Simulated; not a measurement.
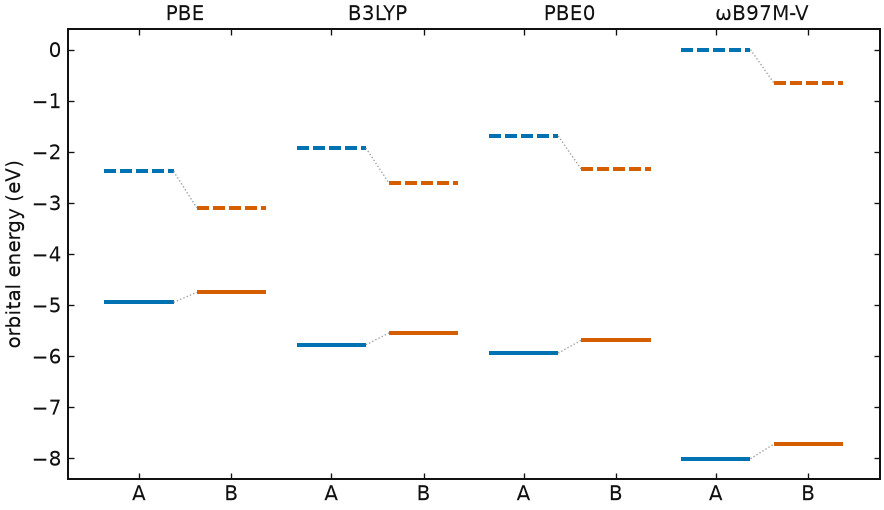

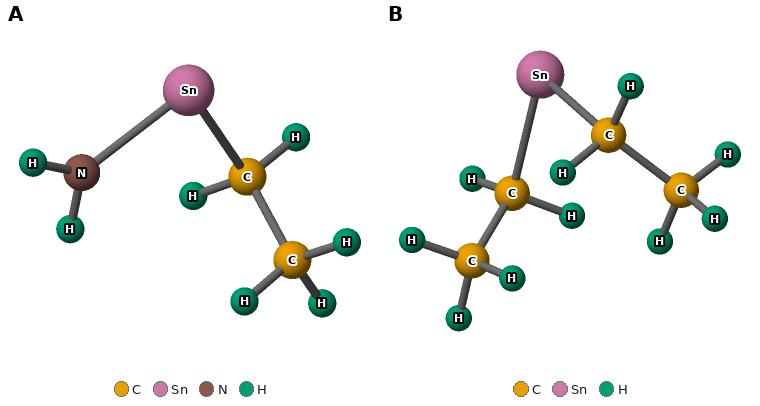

One change: A, C₂H₇NSn (SMILES C[CH2][Sn][NH2]), becomes B, C₄H₁₀Sn (SMILES C[CH2][Sn][CH2]C). NH₂ on Sn is replaced by C₂H₅. HOMO (solid) and LUMO (dashed) computed in def2-TZVPP at PBE0-D4/def2-TZVP geometries, both minima by their frequencies, gas phase.

### What does the change do to HOMO and LUMO?

PBE: the HOMO rises by 0.20 eV, the LUMO falls by 0.71 eV, and the separation goes from 2.56 to 1.65 eV. B3LYP: the HOMO rises by 0.23 eV, the LUMO falls by 0.69 eV, and the separation goes from 3.85 to 2.93 eV. PBE0: the HOMO rises by 0.25 eV, the LUMO falls by 0.65 eV, and the separation goes from 4.25 to 3.35 eV. ωB97M-V: the HOMO rises by 0.28 eV, the LUMO falls by 0.65 eV, and the separation goes from 8.01 to 7.08 eV.

### Do the functionals agree on the effect?

They agree on the direction for both levels; the HOMO shift lies between 0.20 and 0.28 eV and the LUMO shift between −0.71 and −0.65 eV, while the separations themselves differ by up to 5.4 eV between functionals.

Known limits of this run: core potentials past krypton; spin-orbit coupling is left out, and with Sn it can shift these values; one conformer of each flexible molecule.
